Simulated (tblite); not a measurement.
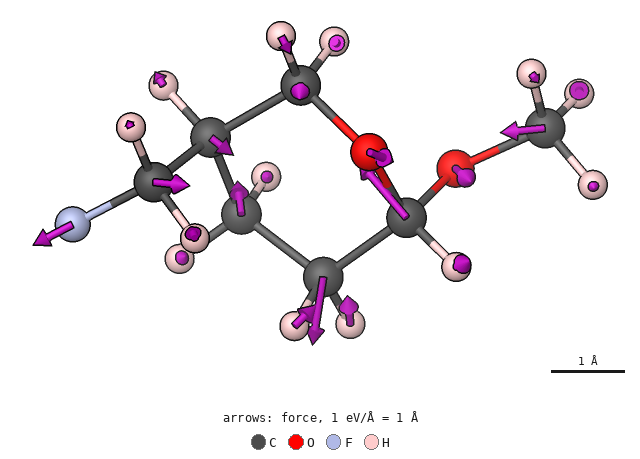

Starting geometry of C$_{7}$H$_{13}$FO$_{2}$ with the computed forces as purple arrows. A ball-and-stick model, seen from a free direction.

Theory: tblite, GFN2-xTB geometry optimisation, gas phase. 

### Is this structure relaxed? If not, where do the atoms go?

It isn't relaxed: the largest force vector, on a C atom, is 1.12 eV/Å. The final displacements follow the starting forces only in part (cosine between the two patterns 0.35). An H atom moves most after the best rigid fit: 0.11 Å. Largest moves by element: H 0.11 Å, O 0.07 Å, F 0.05 Å, C 0.04 Å. Near-neighbour distances that change, for instance: C–O 1.435 → 1.408 Å, C–H 1.110 → 1.089 Å, C–O 1.421 → 1.401 Å, C–F 1.357 → 1.375 Å. Among the angles between lasting bonds that change: O–C–H 107.5° → 103.9°, C–C–O 109.4° → 112.0°, H–C–H 107.0° → 109.2°. Over 37 geometry steps the energy falls by 10.6 kJ/mol. The run took 0.52 s on 1 thread of Arm Neoverse N1 (shared host).
